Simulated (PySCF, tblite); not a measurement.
# C6H10AlFS: geometry, infrared bands and NMR shifts

Aim: predict the infrared bands and NMR shifts of C6H10AlFS (`CC#C/C=C/[S@+](C)[AlH2-][F]`).

The runs use tblite 0.8.0 and PySCF 2.14.0, with density-fitted response routines of our own; the level of theory stands in each step. All values are computed, except where a source is named. Atoms are numbered from 0 throughout.

**1. The starting structure**

19 atoms, charge 0, multiplicity 1; geometry from: force field or distance geometry start.

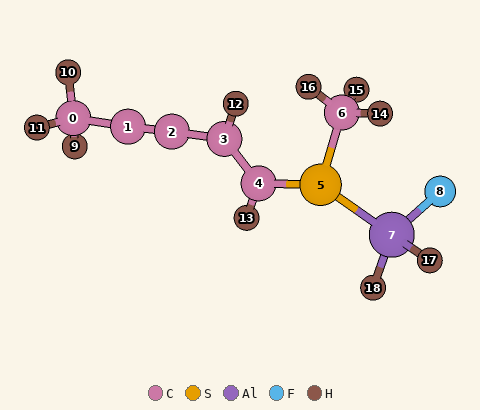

The starting geometry (carbon pink, sulfur amber, aluminium purple, fluorine blue, hydrogen brown), atoms numbered.

**2. Geometry optimisation with GFN2-xTB**

What the job is given:

```
{"job": {"kind": "relax", "xc": "GFN2-xTB", "basis": "xTB"}, "charge": 0, "multiplicity": 1}
C      4.631000    -0.848000     0.101600
C      3.199700    -0.426700     0.149400
C      2.058700    -0.095700     0.229700
C      0.680200     0.343000     0.298600
C     -0.208100     0.130900    -0.640200
S     -1.835000     0.722200    -0.379900
C     -2.136700     0.735600     1.371400
Al    -3.391700    -0.398200    -1.431700
F     -4.095200    -1.709500    -0.426100
H      4.710200    -1.628400    -0.648600
H      4.966500    -1.179800     1.103800
H      5.244600     0.060500    -0.128800
H      0.383100     0.850300     1.219800
H      0.107100    -0.383500    -1.546800
H     -3.160400     1.178000     1.535500
H     -2.166000    -0.291300     1.822300
H     -1.438500     1.405000     1.936200
H     -4.618800     0.596900    -1.767500
H     -2.940500    -1.036900    -2.806000
```

On the command line:

```bash
OMP_NUM_THREADS=1 python probes_run.py task.json out
```

The driver reads the jobs from task.json and runs them one after another.

The log of the run:

```text
step      E/eV     max force
  0    -733.84575    5.178
  1    -734.26624    6.217
  2    -734.75152    2.041
  3    -734.87548    1.224
  4    -734.95907    0.575
  5    -735.02073    0.439
  6    -735.04876    0.359
  7    -735.07147    0.341
  8    -735.08312    0.273
  9    -735.09242    0.186
 10    -735.09890    0.200
 11    -735.10540    0.190
 12    -735.11084    0.244
 13    -735.11476    0.219
 14    -735.11771    0.157
 15    -735.12045    0.136
 16    -735.12292    0.153
 17    -735.12550    0.135
 18    -735.12818    0.138
 19    -735.13071    0.141
 20    -735.13313    0.150
 21    -735.13593    0.197
 22    -735.14005    0.199
 23    -735.14634    0.207
 24    -735.15436    0.207
 25    -735.16244    0.228
 26    -735.16923    0.218
 27    -735.17446    0.179
 28    -735.17916    0.163
 29    -735.18348    0.161
 30    -735.18710    0.184
 31    -735.18990    0.136
 32    -735.19187    0.099
 33    -735.19337    0.104
 34    -735.19492    0.136
 35    -735.19672    0.153
 36    -735.19856    0.142
 37    -735.20022    0.149
 38    -735.20179    0.126
 39    -735.20356    0.109
 40    -735.20552    0.105
 41    -735.20752    0.146
 42    -735.20974    0.156
 43    -735.21214    0.125
 44    -735.21464    0.108
 45    -735.21687    0.106
 46    -735.21908    0.135
 47    -735.22215    0.156
 48    -735.22695    0.173
 49    -735.23338    0.179
 50    -735.24002    0.166
 51    -735.24553    0.188
 52    -735.24999    0.249
 53    -735.25293    0.225
 54    -735.25861    0.185
 55    -735.26247    0.102
 56    -735.26475    0.105
 57    -735.26665    0.106
 58    -735.26959    0.125
 59    -735.27311    0.172
 60    -735.27619    0.189
 61    -735.27789    0.124
 62    -735.27957    0.084
 63    -735.28053    0.068
 64    -735.28148    0.091
 65    -735.28243    0.088
 66    -735.28384    0.081
 67    -735.28502    0.087
 68    -735.28617    0.085
 69    -735.28747    0.101
 70    -735.28924    0.104
 71    -735.29094    0.076
 72    -735.29199    0.077
 73    -735.29266    0.078
 74    -735.29339    0.070
 75    -735.29514    0.076
 76    -735.29692    0.077
 77    -735.29879    0.079
 78    -735.30007    0.067
 79    -735.30096    0.063
 80    -735.30169    0.067
 81    -735.30235    0.059
 82    -735.30288    0.074
 83    -735.30338    0.057
 84    -735.30404    0.058
 85    -735.30500    0.058
 86    -735.30647    0.076
 87    -735.30837    0.085
 88    -735.31035    0.084
 89    -735.31230    0.081
 90    -735.31381    0.062
 91    -735.31486    0.054
 92    -735.31556    0.076
 93    -735.31640    0.078
 94    -735.31785    0.083
 95    -735.31969    0.084
 96    -735.32170    0.079
 97    -735.32416    0.091
 98    -735.32584    0.116
 99    -735.32654    0.115
100    -735.32794    0.069
101    -735.32847    0.053
102    -735.32913    0.037
103    -735.32951    0.055
104    -735.32979    0.126
105    -735.33010    0.084
106    -735.33048    0.057
107    -735.33103    0.027
108    -735.33116    0.025
109    -735.33136    0.024
110    -735.33157    0.035
111    -735.33192    0.038
112    -735.33231    0.038
113    -735.33274    0.044
114    -735.33321    0.046
115    -735.33372    0.060
116    -735.33416    0.059
117    -735.33446    0.034
118    -735.33468    0.034
119    -735.33487    0.031
120    -735.33502    0.028
121    -735.33516    0.025
122    -735.33529    0.032
123    -735.33544    0.032
124    -735.33563    0.031
125    -735.33584    0.037
126    -735.33602    0.033
127    -735.33617    0.028
128    -735.33633    0.031
129    -735.33650    0.027
130    -735.33665    0.025
131    -735.33675    0.027
132    -735.33684    0.025
133    -735.33692    0.025
134    -735.33700    0.024
135    -735.33708    0.023
136    -735.33715    0.020
137    -735.33725    0.023
138    -735.33735    0.024
139    -735.33745    0.020
140    -735.33751    0.015
141    -735.33754    0.018
142    -735.33758    0.015
143    -735.33762    0.015
144    -735.33768    0.017
145    -735.33776    0.019
146    -735.33786    0.024
147    -735.33798    0.026
148    -735.33811    0.023
149    -735.33824    0.021
150    -735.33835    0.023
151    -735.33845    0.024
152    -735.33854    0.025
153    -735.33865    0.023
154    -735.33879    0.044
155    -735.33897    0.055
156    -735.33918    0.057
157    -735.33937    0.033
158    -735.33954    0.023
159    -735.33968    0.037
160    -735.33979    0.025
161    -735.33991    0.026
162    -735.34008    0.032
163    -735.34032    0.053
164    -735.34065    0.071
165    -735.34103    0.066
166    -735.34131    0.075
167    -735.34157    0.057
168    -735.34185    0.043
169    -735.34218    0.036
170    -735.34241    0.028
171    -735.34256    0.025
172    -735.34260    0.015
173    -735.34263    0.010
174    -735.34266    0.011
175    -735.34269    0.015
176    -735.34271    0.009
```

Relaxation path: (not every step is listed)

| step | energy from step 0 (eV) | largest force (eV/Å) |
| --- | --- | --- |
| 0 | 0.0000 | 5.1784 |
| 1 | -0.4205 | 6.2171 |
| 2 | -0.9058 | 2.0410 |
| 3 | -1.0297 | 1.2238 |
| 4 | -1.1133 | 0.5750 |
| 5 | -1.1750 | 0.4389 |
| 6 | -1.2030 | 0.3592 |
| 7 | -1.2257 | 0.3408 |
| 8 | -1.2374 | 0.2732 |
| 24 | -1.3086 | 0.2071 |
| 40 | -1.3598 | 0.1051 |
| 56 | -1.4190 | 0.1051 |
| 72 | -1.4462 | 0.0771 |
| 88 | -1.4646 | 0.0836 |
| 104 | -1.4840 | 0.1258 |
| 120 | -1.4893 | 0.0284 |
| 136 | -1.4914 | 0.0195 |
| 152 | -1.4928 | 0.0248 |
| 168 | -1.4961 | 0.0428 |
| 171 | -1.4968 | 0.0246 |
| 172 | -1.4968 | 0.0147 |
| 173 | -1.4969 | 0.0105 |
| 174 | -1.4969 | 0.0108 |
| 175 | -1.4969 | 0.0149 |
| 176 | -1.4970 | 0.0094 |

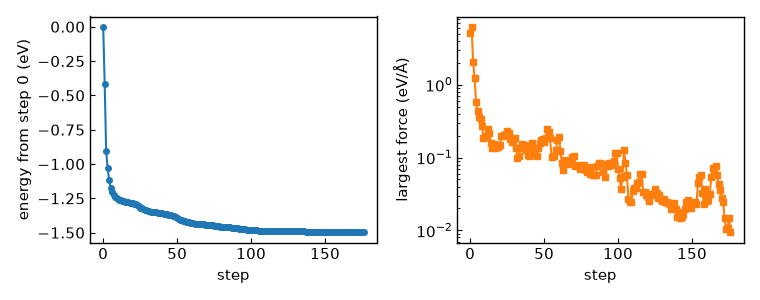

Energy and force, step by step.

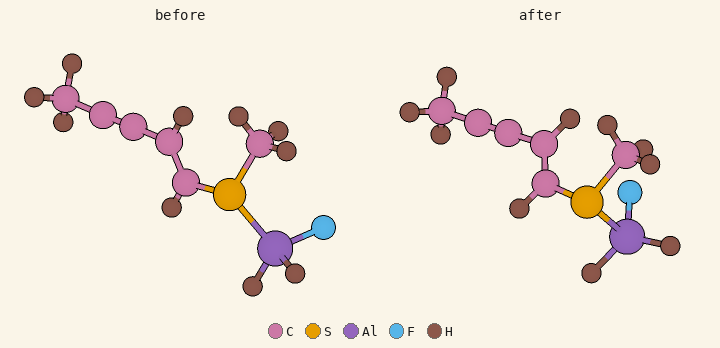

The geometry before (left) and after (right).

Close pairs (by a distance rule), those that changed most:

| bond | before (Å) | after (Å) | change (Å) |
| --- | --- | --- | --- |
| S5–Al7 | 2.187 | 2.498 | +0.310 |
| Al7–F8 | 1.796 | 1.658 | -0.138 |
| Al7–H17 | 1.615 | 1.545 | -0.070 |
| C0–C1 | 1.493 | 1.443 | -0.050 |
| C2–C3 | 1.448 | 1.407 | -0.041 |
| Al7–H18 | 1.581 | 1.540 | -0.041 |
| C6–H14 | 1.127 | 1.086 | -0.041 |
| S5–C6 | 1.777 | 1.814 | +0.037 |

The final coordinates are the input of the step that follows.

**3. Vibrational analysis with GFN2-xTB**

What the job is given:

```
{"job": {"kind": "ir", "xc": "GFN2-xTB", "basis": "xTB"}, "charge": 0, "multiplicity": 1}
C      4.239981    -1.062632    -0.040630
C      2.878206    -0.612761     0.116661
C      1.742508    -0.233740     0.242191
C      0.413564     0.195518     0.412588
C     -0.282523     0.740972    -0.586188
S     -1.929053     1.357683    -0.530345
C     -2.436132     1.126476     1.195713
Al    -2.694793    -0.909649    -1.245511
F     -1.931115    -1.839060    -0.105117
H      4.283606    -1.855260    -0.787451
H      4.621581    -1.444704     0.905811
H      4.868159    -0.235005    -0.370239
H     -0.006234     0.054138     1.399107
H      0.147295     0.884170    -1.566725
H     -3.418440     1.582319     1.279841
H     -2.502128     0.066339     1.436843
H     -1.734726     1.639276     1.847188
H     -4.177156    -0.589925    -0.950025
H     -2.092403    -0.839743    -2.661174
```

The log of the run:

```text
mode    cm-1     km/mol
  1      16.6      0.07
  2      37.8      0.19
  3      44.6      0.57
  4      59.9      0.07
  5      86.0      1.62
  6     121.3      3.07
  7     140.8      2.35
  8     146.9      1.07
  9     170.5      0.08
 10     200.1      2.32
 11     254.0      5.19
 12     266.8      1.17
 13     276.7     13.13
 14     358.5      0.09
 15     374.0      0.73
 16     407.9      2.52
 17     428.0     85.99
 18     478.3      1.92
 19     645.9    601.97
 20     695.7      0.62
 21     707.1     18.01
 22     720.7     50.62
 23     792.3     15.30
 24     813.1    309.56
 25     833.1      4.86
 26     937.7      1.76
 27     942.3     29.24
 28     950.7     13.30
 29    1016.0     11.81
 30    1025.5      6.91
 31    1175.1      9.04
 32    1232.0      3.32
 33    1272.9      7.45
 34    1312.2      1.31
 35    1386.9      2.65
 36    1425.9     10.08
 37    1439.9      7.85
 38    1447.7      6.10
 39    1448.2      6.91
 40    1611.2     11.57
 41    1780.6    321.28
 42    1805.8    201.31
 43    2366.6    112.45
 44    2991.3      0.55
 45    3000.2     17.97
 46    3004.4     16.97
 47    3010.4     29.82
 48    3037.4      1.86
 49    3050.2      0.68
 50    3060.3     11.98
 51    3077.6      8.58
```

Which atoms move in the most intense modes:

| cm⁻¹ | km/mol | atoms |
| --- | --- | --- |
| 428 | 86.0 | H18 41 %, H17 38 %, Al7 14 % |
| 646 | 602.0 | H17 47 %, H18 37 % |
| 721 | 50.6 | C6 44 %, S5 21 % |
| 813 | 309.6 | H17 29 %, H18 27 %, Al7 26 %, F8 15 % |
| 1781 | 321.3 | H17 95 % |
| 1806 | 201.3 | H18 95 % |
| 2367 | 112.5 | C1 50 %, C2 49 % |
| 3010 | 29.8 | H10 59 %, H9 23 %, H11 15 % |

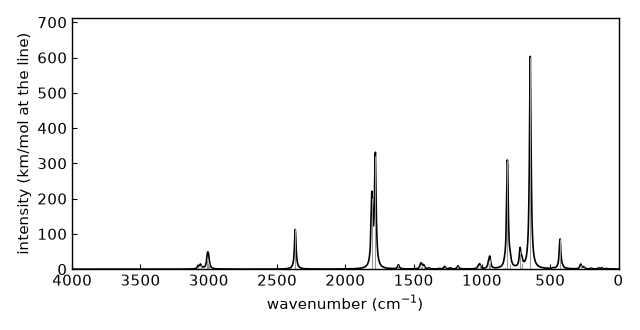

The infrared spectrum from these modes, unscaled. Lines are broadened to a width of 14 cm⁻¹ (Lorentzian).

**4. NMR shieldings: PBE0/pcSseg-1**

Same as in step 3 but for these lines:

```diff
@@ -1,2 +1,2 @@
-{"job": {"kind": "ir", "xc": "GFN2-xTB", "basis": "xTB"}, "charge": 0, "multiplicity": 1}
+{"job": {"kind": "nmr", "xc": "PBE0", "basis": "pcSseg-1"}, "charge": 0, "multiplicity": 1}
 C      4.239981    -1.062632    -0.040630
```

With the program's defaults for keys left out, this is: GIAO PBE0/pcSseg-1 NMR shielding, non-relativistic, gas phase.

The log of the run:

```text
coarse grid: 17056 points
cycle   1  E = -974.2457553060  dE =  9.477e-01  |g| = 7.045e-01  |ddm| = 4.403e+00
cycle   2  E = -974.1317359031  dE =  1.140e-01  |g| = 1.105e+00  |ddm| = 1.623e+00
cycle   3  E = -974.3413010575  dE = -2.096e-01  |g| = 1.030e-01  |ddm| = 1.025e+00
cycle   4  E = -974.3432562153  dE = -1.955e-03  |g| = 4.730e-02  |ddm| = 1.394e-01
cycle   5  E = -974.3437356966  dE = -4.795e-04  |g| = 1.852e-02  |ddm| = 5.358e-02
cycle   6  E = -974.3438152201  dE = -7.952e-05  |g| = 4.337e-03  |ddm| = 2.081e-02
cycle   7  E = -974.3438204701  dE = -5.250e-06  |g| = 1.221e-03  |ddm| = 6.877e-03
final grid: 156208 points
cycle   8  E = -974.4067050919  dE = -5.197e-05  |g| = 9.380e-03  |ddm| = 9.134e-02
cycle   9  E = -974.4066928200  dE =  1.227e-05  |g| = 1.167e-02  |ddm| = 2.255e-02
cycle  10  E = -974.4067262460  dE = -3.343e-05  |g| = 2.046e-03  |ddm| = 1.267e-02
cycle  11  E = -974.4067272506  dE = -1.005e-06  |g| = 5.231e-04  |ddm| = 1.957e-03
cycle  12  E = -974.4067273170  dE = -6.646e-08  |g| = 1.505e-04  |ddm| = 7.376e-04
cycle  13  E = -974.4067273219  dE = -4.835e-09  |g| = 6.692e-05  |ddm| = 1.986e-04
cycle  14  E = -974.4067273229  dE = -1.027e-09  |g| = 1.780e-05  |ddm| = 6.944e-05
cycle  15  E = -974.4067273230  dE = -8.322e-11  |g| = 2.829e-06  |ddm| = 2.138e-05
converged SCF energy = -974.4067273230

GIAO shielding tensors (ppm)
atom      isotropic    diamagn.    paramagn.     s11        s22        s33       span
  0 C      181.054     254.250     -73.196    173.682    174.592    194.887     21.205
  1 C       84.318     268.414    -184.096     15.858     25.677    211.418    195.559
  2 C      104.129     250.081    -145.952     11.483     20.245    280.661    269.179
  3 C       65.062     266.728    -201.666    -39.870     66.813    168.242    208.112
  4 C       53.201     263.191    -209.990    -52.393     69.021    142.974    195.367
  5 S      519.798    1059.062    -539.264    429.543    463.534    666.317    236.775
  6 C      169.058     253.579     -84.521    159.004    163.568    184.601     25.597
  7 Al     442.017     793.749    -351.732    374.297    443.470    508.283    133.987
  8 F      378.310     470.713     -92.403    318.962    396.345    419.623    100.661
  9 H       29.434      29.318       0.115     24.292     27.909     36.100     11.808
 10 H       29.501      27.450       2.051     24.396     27.736     36.369     11.974
 11 H       29.493      27.967       1.526     24.391     27.784     36.304     11.913
 12 H       26.038      35.083      -9.045     22.344     24.210     31.560      9.217
 13 H       25.517      35.117      -9.600     22.353     25.531     28.666      6.313
 14 H       29.425      28.395       1.030     24.515     26.006     37.753     13.238
 15 H       28.705      31.222      -2.517     23.207     28.581     34.328     11.121
 16 H       29.552      31.305      -1.753     24.719     27.059     36.878     12.159
 17 H       27.657      29.045      -1.388     24.094     25.759     33.117      9.023
 18 H       27.730      29.693      -1.963     24.271     25.724     33.195      8.925
```

Wall time 85 s (1 thread of Arm Neoverse N1, shared host); peak memory 0.96 GiB.

Shifts follow as δ = σ(reference) − σ, with reference shieldings (ppm) from runs at the same level and on the same kind of geometry: ¹H TMS 31.72, ¹³C TMS 186.9, ¹⁹F CFCl3 170.9, ³³S CS2 504, ²⁷Al AlH4- 490.0. The references are single molecules in the gas phase, so shifts against H2O, NH3, PH3, H3PO4 or CFCl3 are not on the usual liquid scales and can be off by tens of ppm. Shifts against hydride references such as AlH4− lie on their own scale. Atoms listed in one row are averaged.

| atoms | environment | σ (ppm) | δ (ppm) |
| --- | --- | --- | --- |
| C4 | alkene CH | 53.2 | 133.7 |
| C3 | alkene CH | 65.1 | 121.9 |
| C1 | alkyne carbon | 84.3 | 102.6 |
| C2 | alkyne carbon | 104.1 | 82.8 |
| C6 | methyl carbon bonded to S | 169.1 | 17.9 |
| C0 | propargylic methyl carbon | 181.1 | 5.9 |
| H13 | hydrogen on an alkene CH | 25.52 | 6.20 |
| H12 | hydrogen on an alkene CH | 26.04 | 5.68 |
| H17 | hydrogen on an aluminium bonded to F, S | 27.66 | 4.06 |
| H18 | hydrogen on an aluminium bonded to F, S | 27.73 | 3.99 |
| H14, H15, H16 | hydrogen on a methyl carbon bonded to S | 29.23 | 2.49 |
| H9, H10, H11 | hydrogen on a propargylic methyl carbon | 29.48 | 2.24 |
| S5 | sulfur bonded to 2 C, Al | 520 | -16 |
| Al7 | aluminium bonded to F, S, 2 H | 442.0 | 48.0 |
| F8 | fluorine bonded to Al | 378.3 | -207.4 |

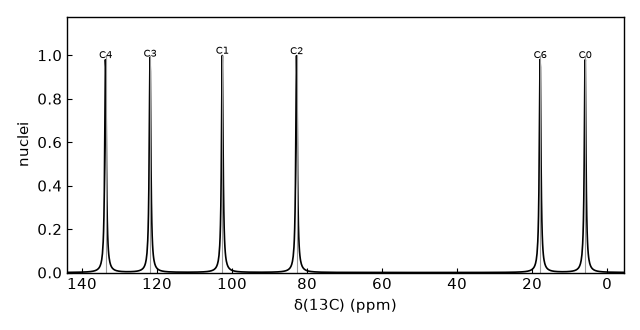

¹³C lines at the computed shifts, without couplings. Lines are broadened to a width of 0.51 ppm (Lorentzian).

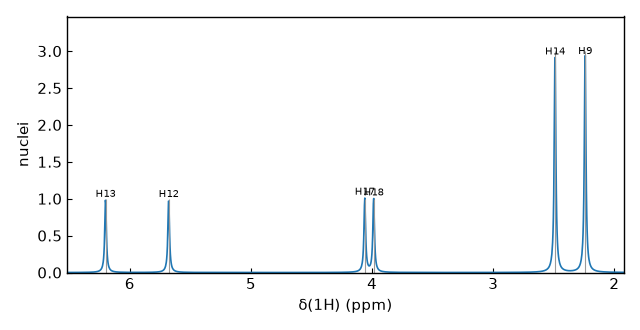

¹H lines at the computed shifts, without couplings. Lines are broadened to a width of 0.02 ppm (Lorentzian).

Charges from the same density, by scheme (e):

| atoms | Mulliken | IAO | Hirshfeld | ESP fit |
| --- | --- | --- | --- | --- |
| C0 | -0.19 | -0.44 | -0.09 | -0.58 |
| C1 | -0.23 | -0.02 | -0.03 | 0.33 |
| C2 | 0.08 | -0.07 | -0.06 | -0.55 |
| C3 | -0.17 | -0.15 | -0.03 | 0.20 |
| C4 | -0.28 | -0.27 | -0.05 | -0.28 |
| S5 | 0.01 | 0.32 | 0.17 | -0.05 |
| C6 | -0.40 | -0.51 | -0.10 | -0.29 |
| Al7 | 0.96 | 0.81 | 0.38 | 0.90 |
| F8 | -0.53 | -0.60 | -0.31 | -0.44 |

Mulliken charges:

C0 -0.19; C1 -0.23; C2 0.08; C3 -0.17; C4 -0.28; S5 0.01; C6 -0.40; Al7 0.96; F8 -0.53; H9 0.15; H10 0.15; H11 0.15; H12 0.14; H13 0.17; H14 0.18; H15 0.19; H16 0.17; H17 -0.29; H18 -0.28

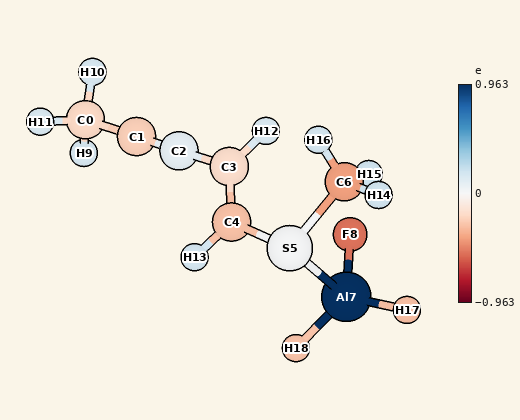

Mulliken charges, as colours on the atoms.

Mayer bond orders: C0–C1 1.24, C1–C2 2.32, C2–C3 1.23, C3–C4 1.76, C4–S5 1.00, S5–C6 0.98, S5–Al7 0.30, Al7–F8 0.79.

**5. Summary of results**

| quantity | value |
| --- | --- |
| strongest single infrared mode (GFN2-xTB) | 646 cm⁻¹, 602 km/mol |
| zero-point energy (GFN2-xTB) | 82.8 kcal/mol |
| ¹³C shifts against TMS (PBE0/pcSseg-1) | 133.7, 121.9, 102.6, 82.8, 17.9, 5.9 ppm |
| ¹H shifts against TMS (PBE0/pcSseg-1, means over atoms taken as alike) | 6.20, 5.68, 4.06, 3.99, 2.49, 2.24 ppm |
| ³³S shifts against CS2 (PBE0/pcSseg-1) | -16 ppm |
| ²⁷Al shifts against AlH4- (PBE0/pcSseg-1) | 48.0 ppm |
| ¹⁹F shifts against CFCl3 (PBE0/pcSseg-1) | -207.4 ppm |

**Reading.** The optimisation took 176 steps and gained 1.497 eV; among the close pairs (by a distance rule), S5–Al7 changed most, from 2.187 to 2.498 Å. All 51 modes are real, so the xTB geometry is a minimum. The strongest single mode, at 646 cm⁻¹, moves mainly H17 and H18. Unscaled tight-binding wavenumbers are off by several per cent, some by more. Its intensities can rank the bands wrongly. At PBE0/pcSseg-1: The widest tensor belongs to C2: span 269 ppm, with a paramagnetic part of -146 ppm.
